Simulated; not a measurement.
## SnNH$_{8}$F: molecular dynamics (part 1 of 5)

The run: molecular dynamics of SnNH$_{8}$F. Method and program: RKS PBE-D4/def2-SVP.

It belongs to a series of runs on one base structure; here: dynamics from the highest image of the converged band. Figures and captions count atoms from 1; the log counts them from 0 in places.

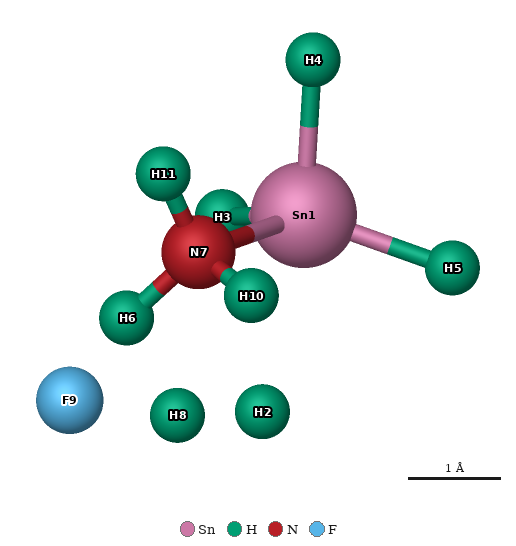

Fig. 1: The input geometry (ball-and-stick view, seen at a tilt; atoms are numbered from 1 in the order of the input). Sticks mark near contacts. Bond lengths as drawn: H–N 1.03 to 1.13 Å, H–Sn 1.72 to 1.76 Å and N–Sn 2.24 Å.

## The input
```yaml
crystal:
  periodic: [false, false, false]
  atoms:
    - { symbol: Sn, position_ang: [-0.791503, -0.482316, -0.878348] }
    - { symbol: H, position_ang: [0.877227, 0.930748, -1.114862] }
    - { symbol: H, position_ang: [0.271338, -1.579289, -1.667708] }
    - { symbol: H, position_ang: [-2.050999, -1.482155, -0.158423] }
    - { symbol: H, position_ang: [-1.629098, 0.718247, -1.793147] }
    - { symbol: H, position_ang: [0.924974, 0.182402, 1.096655] }
    - { symbol: "N", position_ang: [-0.201927, 0.186955, 1.180773] }
    - { symbol: H, position_ang: [1.525099, 0.633456, -0.479539] }
    - { symbol: F, position_ang: [2.16404, 0.1802, 0.520811] }
    - { symbol: H, position_ang: [-0.521376, 1.145179, 1.378119] }
    - { symbol: H, position_ang: [-0.567876, -0.433425, 1.91567] }
basis:
  gaussian: { orbitals: def2-SVP }
hamiltonian:
  xc: pbe
  dispersion: d4
md:
  timestep: 0.5
  n_steps: 200
  ensemble: nve
  temperature: 100.0
  initial_velocities: maxwell_boltzmann
  seed: 4091
```

Launch command:
```bash
dft run input.yaml --threads 2 --pin off --max-ram 3072MiB --backend cpu --events-out ev --progress --plain --runs-dir out
```

## The program's output
```
Engine: dft, aarch64-unknown-linux-gnu
Functional definition: PBE
  parameter kappa = 0.804
  parameter beta = 0.06672455060314922
  exchange = pbe_x(kappa = kappa, mu = beta*pi^2/3)
  correlation = pbe_c(beta = beta)
1075 factors; their error is unknown
mean field evaluation 1: about -10151.3003 eV, gradient 6.1e1 eV
mean field evaluation 2: about -10124.0062 eV, gradient 1.2e2 eV
mean field evaluation 4: about -10158.1759 eV, gradient 1.4e1 eV
mean field evaluation 8: about -10158.4977 eV, gradient 1.2e-1 eV
mean field evaluation 16: about -10158.4654 eV, gradient 9.9e-5 eV
mean field -10158.46541103 eV, -373.3167182002 hartree, gradient 2.1e-5 eV, S^2 0.000000; 0 other end points of the search recorded, 0 dependent functions left out
the calculation of the forces begins
reference -10158.46545141 eV, -373.3167196842 hartree; 23, 23 occupied and 71, 71 virtual orbitals, 1075 factors
md step     0: t =     0.00 fs  T =   100.0 K  F+E_penalty+E_count = -10158.65498476 eV  E_kin = 0.116334 eV  conserved = -10158.53865076 eV  (26 SCF iters)
these checks for a lower state are left out or cut short: starts, cluster_reference, orbital_swaps, neighbouring_geometries, increment
1075 factors; their error is unknown
mean field -10158.46328740 eV, -373.3166401584 hartree, gradient 9.3e-6 eV, S^2 0.000000; 0 other end points of the search recorded, 0 dependent functions left out
the calculation of the forces begins
reference -10158.46332776 eV, -373.3166416416 hartree; 23, 23 occupied and 71, 71 virtual orbitals, 1075 factors
md step     1: t =     0.50 fs  T =    97.9 K  F+E_penalty+E_count = -10158.65246443 eV  E_kin = 0.113848 eV  conserved = -10158.53861666 eV  (30 SCF iters)
[... from here on the SCF iterations and repeated set-up lines of each step are left out, up to the last step ...]
md step     2: t =     1.00 fs  T =    92.0 K  F+E_penalty+E_count = -10158.64551907 eV  E_kin = 0.106998 eV  conserved = -10158.53852156 eV  (30 SCF iters)
md step     3: t =     1.50 fs  T =    83.6 K  F+E_penalty+E_count = -10158.63563717 eV  E_kin = 0.097241 eV  conserved = -10158.53839586 eV  (30 SCF iters)
md step     4: t =     2.00 fs  T =    74.4 K  F+E_penalty+E_count = -10158.62477826 eV  E_kin = 0.086496 eV  conserved = -10158.53828238 eV  (30 SCF iters)
md step     5: t =     2.50 fs  T =    65.8 K  F+E_penalty+E_count = -10158.61471260 eV  E_kin = 0.076495 eV  conserved = -10158.53821726 eV  (30 SCF iters)
md step     6: t =     3.00 fs  T =    58.7 K  F+E_penalty+E_count = -10158.60646853 eV  E_kin = 0.068257 eV  conserved = -10158.53821198 eV  (30 SCF iters)
md step     7: t =     3.50 fs  T =    53.2 K  F+E_penalty+E_count = -10158.60014754 eV  E_kin = 0.061897 eV  conserved = -10158.53825080 eV  (30 SCF iters)
md step     8: t =     4.00 fs  T =    48.9 K  F+E_penalty+E_count = -10158.59516238 eV  E_kin = 0.056861 eV  conserved = -10158.53830115 eV  (30 SCF iters)
md step     9: t =     4.50 fs  T =    45.0 K  F+E_penalty+E_count = -10158.59073509 eV  E_kin = 0.052403 eV  conserved = -10158.53833165 eV  (30 SCF iters)
md step    10: t =     5.00 fs  T =    41.3 K  F+E_penalty+E_count = -10158.58638158 eV  E_kin = 0.048055 eV  conserved = -10158.53832648 eV  (30 SCF iters)
md step    11: t =     5.50 fs  T =    37.7 K  F+E_penalty+E_count = -10158.58216549 eV  E_kin = 0.043877 eV  conserved = -10158.53828878 eV  (30 SCF iters)
md step    12: t =     6.00 fs  T =    34.7 K  F+E_penalty+E_count = -10158.57865412 eV  E_kin = 0.040417 eV  conserved = -10158.53823681 eV  (30 SCF iters)
md step    13: t =     6.50 fs  T =    33.0 K  F+E_penalty+E_count = -10158.57664111 eV  E_kin = 0.038447 eV  conserved = -10158.53819426 eV  (30 SCF iters)
md step    14: t =     7.00 fs  T =    33.2 K  F+E_penalty+E_count = -10158.57677791 eV  E_kin = 0.038597 eV  conserved = -10158.53818127 eV  (30 SCF iters)
md step    15: t =     7.50 fs  T =    35.3 K  F+E_penalty+E_count = -10158.57925700 eV  E_kin = 0.041049 eV  conserved = -10158.53820809 eV  (30 SCF iters)
md step    16: t =     8.00 fs  T =    39.0 K  F+E_penalty+E_count = -10158.58364959 eV  E_kin = 0.045378 eV  conserved = -10158.53827193 eV  (30 SCF iters)
md step    17: t =     8.50 fs  T =    43.5 K  F+E_penalty+E_count = -10158.58894815 eV  E_kin = 0.050590 eV  conserved = -10158.53835804 eV  (28 SCF iters)
md step    18: t =     9.00 fs  T =    47.6 K  F+E_penalty+E_count = -10158.59380690 eV  E_kin = 0.055365 eV  conserved = -10158.53844175 eV  (30 SCF iters)
md step    19: t =     9.50 fs  T =    50.2 K  F+E_penalty+E_count = -10158.59692901 eV  E_kin = 0.058433 eV  conserved = -10158.53849617 eV  (30 SCF iters)
md step    20: t =    10.00 fs  T =    50.7 K  F+E_penalty+E_count = -10158.59748690 eV  E_kin = 0.058986 eV  conserved = -10158.53850118 eV  (30 SCF iters)
md step    21: t =    10.50 fs  T =    49.0 K  F+E_penalty+E_count = -10158.59542723 eV  E_kin = 0.056974 eV  conserved = -10158.53845371 eV  (30 SCF iters)
md step    22: t =    11.00 fs  T =    45.7 K  F+E_penalty+E_count = -10158.59150964 eV  E_kin = 0.053138 eV  conserved = -10158.53837209 eV  (30 SCF iters)
md step    23: t =    11.50 fs  T =    41.9 K  F+E_penalty+E_count = -10158.58701571 eV  E_kin = 0.048725 eV  conserved = -10158.53829062 eV  (30 SCF iters)
md step    24: t =    12.00 fs  T =    38.7 K  F+E_penalty+E_count = -10158.58321794 eV  E_kin = 0.044974 eV  conserved = -10158.53824388 eV  (30 SCF iters)
md step    25: t =    12.50 fs  T =    36.6 K  F+E_penalty+E_count = -10158.58085110 eV  E_kin = 0.042603 eV  conserved = -10158.53824846 eV  (30 SCF iters)
md step    26: t =    13.00 fs  T =    35.7 K  F+E_penalty+E_count = -10158.57986037 eV  E_kin = 0.041567 eV  conserved = -10158.53829387 eV  (30 SCF iters)
md step    27: t =    13.50 fs  T =    35.4 K  F+E_penalty+E_count = -10158.57956082 eV  E_kin = 0.041212 eV  conserved = -10158.53834902 eV  (30 SCF iters)
md step    28: t =    14.00 fs  T =    35.0 K  F+E_penalty+E_count = -10158.57911116 eV  E_kin = 0.040732 eV  conserved = -10158.53837963 eV  (30 SCF iters)
md step    29: t =    14.50 fs  T =    34.1 K  F+E_penalty+E_count = -10158.57803983 eV  E_kin = 0.039674 eV  conserved = -10158.53836554 eV  (30 SCF iters)
md step    30: t =    15.00 fs  T =    32.9 K  F+E_penalty+E_count = -10158.57655787 eV  E_kin = 0.038248 eV  conserved = -10158.53830945 eV  (30 SCF iters)
md step    31: t =    15.50 fs  T =    32.1 K  F+E_penalty+E_count = -10158.57552321 eV  E_kin = 0.037289 eV  conserved = -10158.53823405 eV  (30 SCF iters)
md step    32: t =    16.00 fs  T =    32.6 K  F+E_penalty+E_count = -10158.57609872 eV  E_kin = 0.037929 eV  conserved = -10158.53816965 eV  (30 SCF iters)
md step    33: t =    16.50 fs  T =    35.4 K  F+E_penalty+E_count = -10158.57928141 eV  E_kin = 0.041139 eV  conserved = -10158.53814221 eV  (30 SCF iters)
md step    34: t =    17.00 fs  T =    40.7 K  F+E_penalty+E_count = -10158.58549535 eV  E_kin = 0.047330 eV  conserved = -10158.53816522 eV  (30 SCF iters)
md step    35: t =    17.50 fs  T =    48.3 K  F+E_penalty+E_count = -10158.59437435 eV  E_kin = 0.056137 eV  conserved = -10158.53823723 eV  (30 SCF iters)
md step    36: t =    18.00 fs  T =    57.1 K  F+E_penalty+E_count = -10158.60477987 eV  E_kin = 0.066437 eV  conserved = -10158.53834294 eV  (27 SCF iters)
md step    37: t =    18.50 fs  T =    65.8 K  F+E_penalty+E_count = -10158.61504645 eV  E_kin = 0.076591 eV  conserved = -10158.53845564 eV  (30 SCF iters)
md step    38: t =    19.00 fs  T =    72.9 K  F+E_penalty+E_count = -10158.62340674 eV  E_kin = 0.084863 eV  conserved = -10158.53854341 eV  (30 SCF iters)
md step    39: t =    19.50 fs  T =    77.3 K  F+E_penalty+E_count = -10158.62849352 eV  E_kin = 0.089915 eV  conserved = -10158.53857889 eV  (30 SCF iters)
md step    40: t =    20.00 fs  T =    78.4 K  F+E_penalty+E_count = -10158.62976200 eV  E_kin = 0.091211 eV  conserved = -10158.53855076 eV  (30 SCF iters)
md step    41: t =    20.50 fs  T =    76.7 K  F+E_penalty+E_count = -10158.62765762 eV  E_kin = 0.089187 eV  conserved = -10158.53847111 eV  (30 SCF iters)
md step    42: t =    21.00 fs  T =    73.1 K  F+E_penalty+E_count = -10158.62342200 eV  E_kin = 0.085049 eV  conserved = -10158.53837275 eV  (30 SCF iters)
md step    43: t =    21.50 fs  T =    69.0 K  F+E_penalty+E_count = -10158.61858520 eV  E_kin = 0.080290 eV  conserved = -10158.53829509 eV  (30 SCF iters)
md step    44: t =    22.00 fs  T =    65.4 K  F+E_penalty+E_count = -10158.61436106 eV  E_kin = 0.076096 eV  conserved = -10158.53826526 eV  (30 SCF iters)
md step    45: t =    22.50 fs  T =    62.7 K  F+E_penalty+E_count = -10158.61123113 eV  E_kin = 0.072946 eV  conserved = -10158.53828481 eV  (30 SCF iters)
md step    46: t =    23.00 fs  T =    60.7 K  F+E_penalty+E_count = -10158.60891011 eV  E_kin = 0.070578 eV  conserved = -10158.53833253 eV  (30 SCF iters)
md step    47: t =    23.50 fs  T =    58.7 K  F+E_penalty+E_count = -10158.60666850 eV  E_kin = 0.068291 eV  conserved = -10158.53837716 eV  (30 SCF iters)
md step    48: t =    24.00 fs  T =    56.2 K  F+E_penalty+E_count = -10158.60381157 eV  E_kin = 0.065418 eV  conserved = -10158.53839404 eV  (30 SCF iters)
md step    49: t =    24.50 fs  T =    53.0 K  F+E_penalty+E_count = -10158.60006382 eV  E_kin = 0.061689 eV  conserved = -10158.53837504 eV  (30 SCF iters)
md step    50: t =    25.00 fs  T =    49.3 K  F+E_penalty+E_count = -10158.59570476 eV  E_kin = 0.057376 eV  conserved = -10158.53832837 eV  (30 SCF iters)
md step    51: t =    25.50 fs  T =    45.7 K  F+E_penalty+E_count = -10158.59144728 eV  E_kin = 0.053175 eV  conserved = -10158.53827257 eV  (30 SCF iters)
md step    52: t =    26.00 fs  T =    42.9 K  F+E_penalty+E_count = -10158.58815139 eV  E_kin = 0.049923 eV  conserved = -10158.53822830 eV  (30 SCF iters)
md step    53: t =    26.50 fs  T =    41.5 K  F+E_penalty+E_count = -10158.58649866 eV  E_kin = 0.048287 eV  conserved = -10158.53821173 eV  (30 SCF iters)
md step    54: t =    27.00 fs  T =    41.7 K  F+E_penalty+E_count = -10158.58673539 eV  E_kin = 0.048505 eV  conserved = -10158.53823056 eV  (27 SCF iters)
md step    55: t =    27.50 fs  T =    43.2 K  F+E_penalty+E_count = -10158.58855805 eV  E_kin = 0.050278 eV  conserved = -10158.53828041 eV  (30 SCF iters)
md step    56: t =    28.00 fs  T =    45.4 K  F+E_penalty+E_count = -10158.59118238 eV  E_kin = 0.052836 eV  conserved = -10158.53834620 eV  (30 SCF iters)
md step    57: t =    28.50 fs  T =    47.4 K  F+E_penalty+E_count = -10158.59358328 eV  E_kin = 0.055177 eV  conserved = -10158.53840580 eV  (30 SCF iters)
md step    58: t =    29.00 fs  T =    48.5 K  F+E_penalty+E_count = -10158.59484331 eV  E_kin = 0.056406 eV  conserved = -10158.53843689 eV  (30 SCF iters)
md step    59: t =    29.50 fs  T =    48.2 K  F+E_penalty+E_count = -10158.59449898 eV  E_kin = 0.056073 eV  conserved = -10158.53842583 eV  (30 SCF iters)
md step    60: t =    30.00 fs  T =    46.7 K  F+E_penalty+E_count = -10158.59274550 eV  E_kin = 0.054370 eV  conserved = -10158.53837560 eV  (30 SCF iters)
md step    61: t =    30.50 fs  T =    44.8 K  F+E_penalty+E_count = -10158.59038097 eV  E_kin = 0.052073 eV  conserved = -10158.53830770 eV  (30 SCF iters)
md step    62: t =    31.00 fs  T =    43.2 K  F+E_penalty+E_count = -10158.58846793 eV  E_kin = 0.050214 eV  conserved = -10158.53825410 eV  (30 SCF iters)
md step    63: t =    31.50 fs  T =    42.6 K  F+E_penalty+E_count = -10158.58784019 eV  E_kin = 0.049599 eV  conserved = -10158.53824128 eV  (30 SCF iters)
md step    64: t =    32.00 fs  T =    43.3 K  F+E_penalty+E_count = -10158.58869784 eV  E_kin = 0.050422 eV  conserved = -10158.53827543 eV  (30 SCF iters)
md step    65: t =    32.50 fs  T =    44.8 K  F+E_penalty+E_count = -10158.59051315 eV  E_kin = 0.052175 eV  conserved = -10158.53833856 eV  (30 SCF iters)
md step    66: t =    33.00 fs  T =    46.3 K  F+E_penalty+E_count = -10158.59230541 eV  E_kin = 0.053907 eV  conserved = -10158.53839836 eV  (30 SCF iters)
md step    67: t =    33.50 fs  T =    47.0 K  F+E_penalty+E_count = -10158.59313662 eV  E_kin = 0.054712 eV  conserved = -10158.53842507 eV  (30 SCF iters)
md step    68: t =    34.00 fs  T =    46.6 K  F+E_penalty+E_count = -10158.59257398 eV  E_kin = 0.054169 eV  conserved = -10158.53840491 eV  (30 SCF iters)
md step    69: t =    34.50 fs  T =    45.2 K  F+E_penalty+E_count = -10158.59091178 eV  E_kin = 0.052568 eV  conserved = -10158.53834382 eV  (30 SCF iters)
md step    70: t =    35.00 fs  T =    43.7 K  F+E_penalty+E_count = -10158.58908740 eV  E_kin = 0.050825 eV  conserved = -10158.53826268 eV  (30 SCF iters)
md step    71: t =    35.50 fs  T =    43.1 K  F+E_penalty+E_count = -10158.58836068 eV  E_kin = 0.050173 eV  conserved = -10158.53818789 eV  (30 SCF iters)
md step    72: t =    36.00 fs  T =    44.5 K  F+E_penalty+E_count = -10158.58989668 eV  E_kin = 0.051754 eV  conserved = -10158.53814310 eV  (27 SCF iters)
md step    73: t =    36.50 fs  T =    48.4 K  F+E_penalty+E_count = -10158.59439146 eV  E_kin = 0.056249 eV  conserved = -10158.53814244 eV  (30 SCF iters)
md step    74: t =    37.00 fs  T =    54.7 K  F+E_penalty+E_count = -10158.60184717 eV  E_kin = 0.063660 eV  conserved = -10158.53818701 eV  (30 SCF iters)
md step    75: t =    37.50 fs  T =    63.0 K  F+E_penalty+E_count = -10158.61155511 eV  E_kin = 0.073291 eV  conserved = -10158.53826429 eV  (30 SCF iters)
md step    76: t =    38.00 fs  T =    72.2 K  F+E_penalty+E_count = -10158.62229735 eV  E_kin = 0.083947 eV  conserved = -10158.53835041 eV  (30 SCF iters)
md step    77: t =    38.50 fs  T =    81.1 K  F+E_penalty+E_count = -10158.63272543 eV  E_kin = 0.094309 eV  conserved = -10158.53841632 eV  (30 SCF iters)
md step    78: t =    39.00 fs  T =    88.9 K  F+E_penalty+E_count = -10158.64181350 eV  E_kin = 0.103376 eV  conserved = -10158.53843793 eV  (30 SCF iters)
md step    79: t =    39.50 fs  T =    95.3 K  F+E_penalty+E_count = -10158.64922684 eV  E_kin = 0.110820 eV  conserved = -10158.53840727 eV  (30 SCF iters)
md step    80: t =    40.00 fs  T =   100.7 K  F+E_penalty+E_count = -10158.65543743 eV  E_kin = 0.117099 eV  conserved = -10158.53833857 eV  (30 SCF iters)
md step    81: t =    40.50 fs  T =   105.9 K  F+E_penalty+E_count = -10158.66149993 eV  E_kin = 0.123236 eV  conserved = -10158.53826386 eV  (30 SCF iters)
md step    82: t =    41.00 fs  T =   112.0 K  F+E_penalty+E_count = -10158.66856373 eV  E_kin = 0.130347 eV  conserved = -10158.53821702 eV  (29 SCF iters)
md step    83: t =    41.50 fs  T =   119.6 K  F+E_penalty+E_count = -10158.67735427 eV  E_kin = 0.139137 eV  conserved = -10158.53821688 eV  (29 SCF iters)
md step    84: t =    42.00 fs  T =   128.6 K  F+E_penalty+E_count = -10158.68788534 eV  E_kin = 0.149628 eV  conserved = -10158.53825707 eV  (29 SCF iters)
md step    85: t =    42.50 fs  T =   138.6 K  F+E_penalty+E_count = -10158.69954635 eV  E_kin = 0.161234 eV  conserved = -10158.53831202 eV  (29 SCF iters)
md step    86: t =    43.00 fs  T =   148.8 K  F+E_penalty+E_count = -10158.71149200 eV  E_kin = 0.173141 eV  conserved = -10158.53835112 eV  (29 SCF iters)
md step    87: t =    43.50 fs  T =   158.8 K  F+E_penalty+E_count = -10158.72311394 eV  E_kin = 0.184760 eV  conserved = -10158.53835418 eV  (28 SCF iters)
md step    88: t =    44.00 fs  T =   168.5 K  F+E_penalty+E_count = -10158.73435921 eV  E_kin = 0.196040 eV  conserved = -10158.53831905 eV  (29 SCF iters)
md step    89: t =    44.50 fs  T =   178.4 K  F+E_penalty+E_count = -10158.74577465 eV  E_kin = 0.207515 eV  conserved = -10158.53825958 eV  (29 SCF iters)
md step    90: t =    45.00 fs  T =   189.2 K  F+E_penalty+E_count = -10158.75829948 eV  E_kin = 0.220102 eV  conserved = -10158.53819773 eV  (28 SCF iters)
md step    91: t =    45.50 fs  T =   201.8 K  F+E_penalty+E_count = -10158.77292035 eV  E_kin = 0.234763 eV  conserved = -10158.53815778 eV  (27 SCF iters)
md step    92: t =    46.00 fs  T =   216.7 K  F+E_penalty+E_count = -10158.79030718 eV  E_kin = 0.252150 eV  conserved = -10158.53815689 eV  (29 SCF iters)
md step    93: t =    46.50 fs  T =   234.1 K  F+E_penalty+E_count = -10158.81053808 eV  E_kin = 0.272334 eV  conserved = -10158.53820440 eV  (28 SCF iters)
md step    94: t =    47.00 fs  T =   253.3 K  F+E_penalty+E_count = -10158.83296180 eV  E_kin = 0.294662 eV  conserved = -10158.53829947 eV  (29 SCF iters)
md step    95: t =    47.50 fs  T =   273.2 K  F+E_penalty+E_count = -10158.85622764 eV  E_kin = 0.317797 eV  conserved = -10158.53843100 eV  (29 SCF iters)
md step    96: t =    48.00 fs  T =   292.2 K  F+E_penalty+E_count = -10158.87848284 eV  E_kin = 0.339905 eV  conserved = -10158.53857833 eV  (29 SCF iters)
md step    97: t =    48.50 fs  T =   308.6 K  F+E_penalty+E_count = -10158.89772074 eV  E_kin = 0.359006 eV  conserved = -10158.53871505 eV  (29 SCF iters, 3 dispersion substeps)
md step    98: t =    49.00 fs  T =   321.0 K  F+E_penalty+E_count = -10158.91223003 eV  E_kin = 0.373425 eV  conserved = -10158.53880467 eV  (29 SCF iters, 3 dispersion substeps)
md step    99: t =    49.50 fs  T =   328.6 K  F+E_penalty+E_count = -10158.92112610 eV  E_kin = 0.382316 eV  conserved = -10158.53881029 eV  (29 SCF iters, 3 dispersion substeps)
md step   100: t =    50.00 fs  T =   331.9 K  F+E_penalty+E_count = -10158.92487310 eV  E_kin = 0.386170 eV  conserved = -10158.53870358 eV  (29 SCF iters, 3 dispersion substeps)
md step   101: t =    50.50 fs  T =   332.8 K  F+E_penalty+E_count = -10158.92564295 eV  E_kin = 0.387158 eV  conserved = -10158.53848511 eV  (28 SCF iters, 3 dispersion substeps)
md step   102: t =    51.00 fs  T =   334.4 K  F+E_penalty+E_count = -10158.92720652 eV  E_kin = 0.388997 eV  conserved = -10158.53820979 eV  (29 SCF iters, 3 dispersion substeps)
md step   103: t =    51.50 fs  T =   340.4 K  F+E_penalty+E_count = -10158.93402085 eV  E_kin = 0.396032 eV  conserved = -10158.53798892 eV  (28 SCF iters, 3 dispersion substeps)
md step   104: t =    52.00 fs  T =   353.8 K  F+E_penalty+E_count = -10158.94952721 eV  E_kin = 0.411583 eV  conserved = -10158.53794396 eV  (28 SCF iters, 3 dispersion substeps)
md step   105: t =    52.50 fs  T =   375.0 K  F+E_penalty+E_count = -10158.97437261 eV  E_kin = 0.436248 eV  conserved = -10158.53812444 eV  (29 SCF iters, 3 dispersion substeps)
md step   106: t =    53.00 fs  T =   401.7 K  F+E_penalty+E_count = -10159.00572117 eV  E_kin = 0.467260 eV  conserved = -10158.53846150 eV  (29 SCF iters, 3 dispersion substeps)
md step   107: t =    53.50 fs  T =   429.4 K  F+E_penalty+E_count = -10159.03830352 eV  E_kin = 0.499497 eV  conserved = -10158.53880673 eV  (29 SCF iters, 3 dispersion substeps)
md step   108: t =    54.00 fs  T =   453.5 K  F+E_penalty+E_count = -10159.06664030 eV  E_kin = 0.527615 eV  conserved = -10158.53902525 eV  (28 SCF iters, 3 dispersion substeps)
md step   109: t =    54.50 fs  T =   471.1 K  F+E_penalty+E_count = -10159.08710487 eV  E_kin = 0.548042 eV  conserved = -10158.53906246 eV  (29 SCF iters, 3 dispersion substeps)
md step   110: t =    55.00 fs  T =   481.3 K  F+E_penalty+E_count = -10159.09881858 eV  E_kin = 0.559871 eV  conserved = -10158.53894774 eV  (27 SCF iters, 3 dispersion substeps)
md step   111: t =    55.50 fs  T =   485.3 K  F+E_penalty+E_count = -10159.10327364 eV  E_kin = 0.564518 eV  conserved = -10158.53875558 eV  (28 SCF iters, 3 dispersion substeps)
```

The PBE-D4/def2-SVP dynamics run behind this (11 atoms in its input) took 5.5 min of wall time on 2 threads of Arm Neoverse V1, with a peak memory of 0.13 GiB. The host was shared, and the program was a development build.
